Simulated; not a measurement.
A series of calculations on CH$_{5}$N and related structures

Part 1: Relaxation

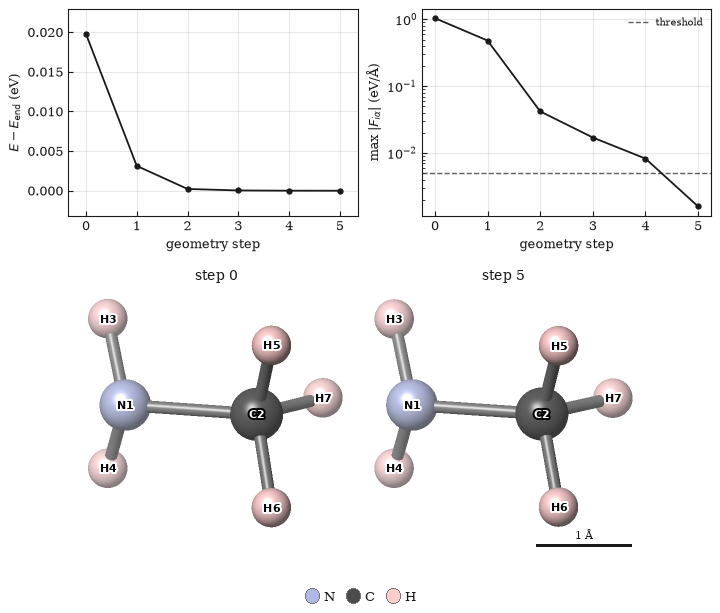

First and last geometry of a relaxation of CH5N, with the history of the run. A ball-and-stick model, seen from a free direction.

It is one of the separated products of a reaction.

These are results of RKS PBE0-D4/def2-TZVP, not measurements.

Input
```yaml
crystal:
  periodic: [false, false, false]
  atoms:
    - {symbol: N, position_ang: [0.183980, -0.404656, 0.647983]}
    - {symbol: C, position_ang: [0.560327, -0.489337, -0.773314]}
    - {symbol: H, position_ang: [-0.243750, -1.272544, 0.958423]}
    - {symbol: H, position_ang: [1.005666, -0.263744, 1.228981]}
    - {symbol: H, position_ang: [-0.343911, -0.637189, -1.360159]}
    - {symbol: H, position_ang: [1.007248, 0.458159, -1.067348]}
    - {symbol: H, position_ang: [1.261619, -1.304826, -0.958831]}
basis:
  gaussian: {orbitals: def2-TZVP}
hamiltonian: {xc: pbe0, dispersion: d4}
relax: {f_tol: 0.005, max_steps: 200}
```

Did the run converge, and what did it change?

Answer. It converged. H7 moves most after the best rigid fit: 0.037 Å. By element the largest moves are H 0.037 Å, C 0.025 Å, N 0.004 Å. Near-neighbour distances that change, for instance: N1–C2 1.473 → 1.453 Å, C2–H7 1.091 → 1.100 Å, N1–H3 1.016 → 1.012 Å, C2–H5 1.088 → 1.092 Å. Among the angles between lasting bonds that change: N1–C2–H7 111.8° → 115.4°, H5–C2–H7 109.9° → 107.7°. The energy falls by 0.020 eV in 5 geometry steps. Largest force component: 1 eV/Å at the start, 0.0016 eV/Å at the end. The run took about 6 core-seconds on a shared host.

Part 2: Relaxation

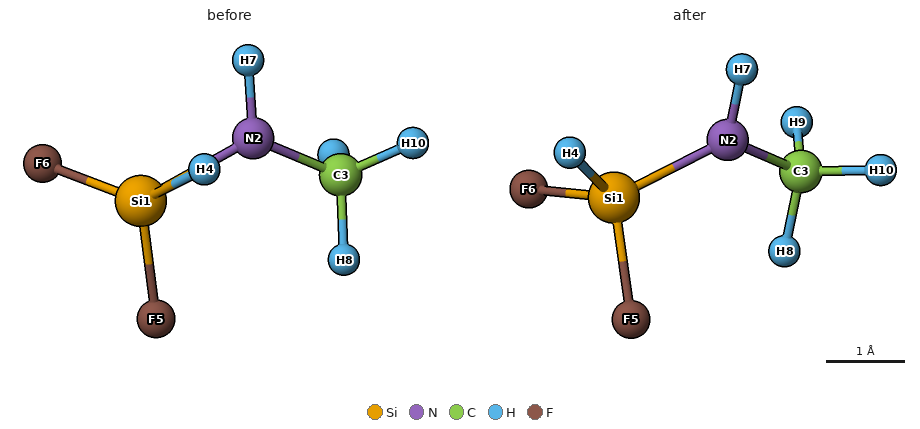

The structure of CH5F2NSi (started from a transition state, displaced along its imaginary mode) before (left) and after (right) a relaxation, at one scale.

A ball-and-stick model, seen at a tilt.

Theory: RKS PBE0-D4/def2-TZVP.

The input:
```yaml
crystal:
  periodic: [false, false, false]
  atoms:
    - {symbol: Si, position_ang: [-0.942478, 0.704526, 0.962813]}
    - {symbol: N, position_ang: [0.404394, -0.136385, 0.344157]}
    - {symbol: C, position_ang: [0.651990, -0.607486, -0.963615]}
    - {symbol: H, position_ang: [-0.763242, -0.667689, 1.600768]}
    - {symbol: F, position_ang: [-2.003793, 0.767727, -0.236260]}
    - {symbol: F, position_ang: [-0.631991, 2.275161, 1.226522]}
    - {symbol: H, position_ang: [1.184277, -0.135807, 0.998325]}
    - {symbol: H, position_ang: [-0.307965, -0.753932, -1.469894]}
    - {symbol: H, position_ang: [1.233749, 0.122889, -1.515680]}
    - {symbol: H, position_ang: [1.174958, -1.569004, -0.947035]}
basis:
  gaussian: {orbitals: def2-TZVP}
hamiltonian: {xc: pbe0, dispersion: d4}
relax: {f_tol: 0.005, max_steps: 200}
```

What changed between the two?

Over 18 accepted moves (20 points after the start) the energy falls by 52.0 kcal/mol. The largest force component goes from 1.9 to 0.0013 eV/Å. The line search rejected the trial steps at points 11, 12 of the run, counted from 0. The largest move after the best rigid fit is that of H4, 1.24 Å. By element the largest moves are H 1.24 Å, F 0.72 Å, N 0.22 Å, C 0.21 Å, Si 0.18 Å. Some distances before and after: Si1–H4 1.524 → 1.471 Å, N2–C3 1.412 → 1.450 Å, Si1–F6 1.623 → 1.592 Å, Si1–N2 1.704 → 1.681 Å. Among the angles between lasting bonds that change: N2–Si1–H4 67.3° → 110.1°, H4–Si1–F6 141.4° → 108.2°, Si1–N2–H7 111.8° → 117.9°. Among other motions, groups turn about Si1–N2 by about 45°. The run took of the order of 120 core-seconds on a shared host.

Part 3: Reaction

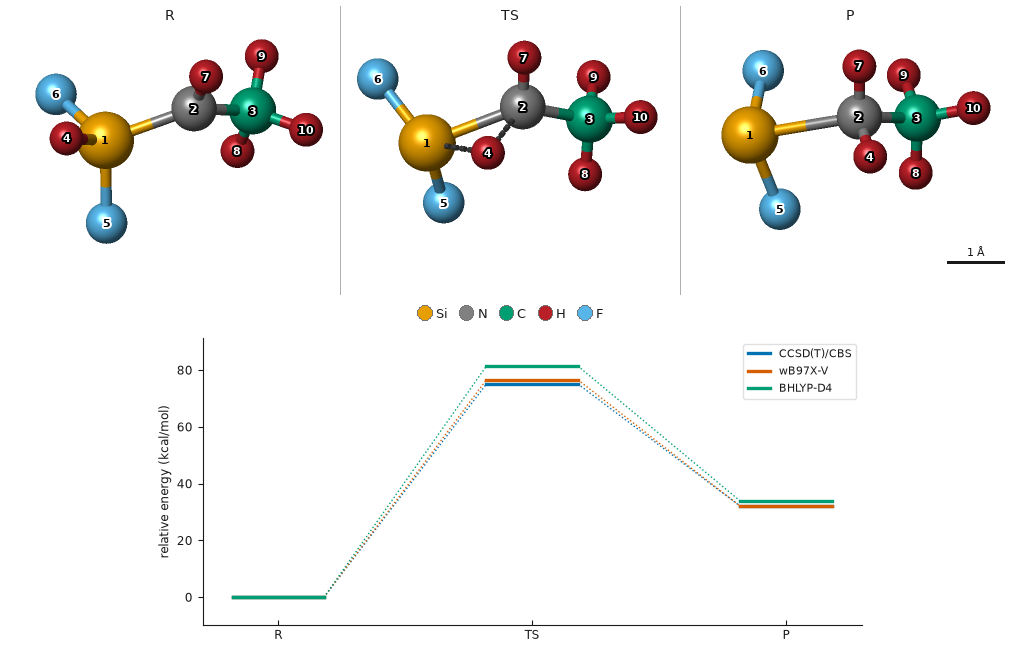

A reaction step of CH$_{5}$F$_{2}$NSi, with its energy diagram. The picture is a ball-and-stick view, seen from a free direction. Dashed sticks mark bonds that form or break.

Stationary points at PBE0-D4/def2-TZVP, single-point energies with CCSD(T)/CBS, wB97X-V, BHLYP-D4 (def2-TZVPP where no basis is named). The energies are electronic, without zero-point or thermal terms, and both ends are the minima reached downhill from the saddle, with any fragments still in contact. CCSD(T)/CBS stands for a frozen-core estimate: MP2 correlation extrapolated from def2-TZVPP and def2-QZVPP, CCSD(T) minus MP2 from the smaller set.

### What happens, and what does it cost?

From R over the saddle to P, a bond forms: N2–H4 (2.59 → 1.41 → 1.02 Å). A bond breaks: Si1–H4 (1.47 → 1.62 → 2.56 Å). Bonds that stay but change much: Si1–N2 (1.68 → 1.83 → 2.08 Å). The saddle has one imaginary mode, 1483i cm⁻¹. With CCSD(T)/CBS the barrier is 75.1 kcal/mol from R and 43.1 kcal/mol from P, and P lies 32.1 kcal/mol above R.

```
      level  barrier from R (kcal/mol)  barrier from P (kcal/mol)  P less R (kcal/mol)
CCSD(T)/CBS                       75.1                       43.1                 32.1
    wB97X-V                       76.6                       44.6                 32.0
   BHLYP-D4                       81.4                       47.6                 33.9
```

Against CCSD(T)/CBS, wB97X-V comes closest on the barrier from R (+1.5 kcal/mol) and BHLYP-D4 misses most (+6.3 kcal/mol).
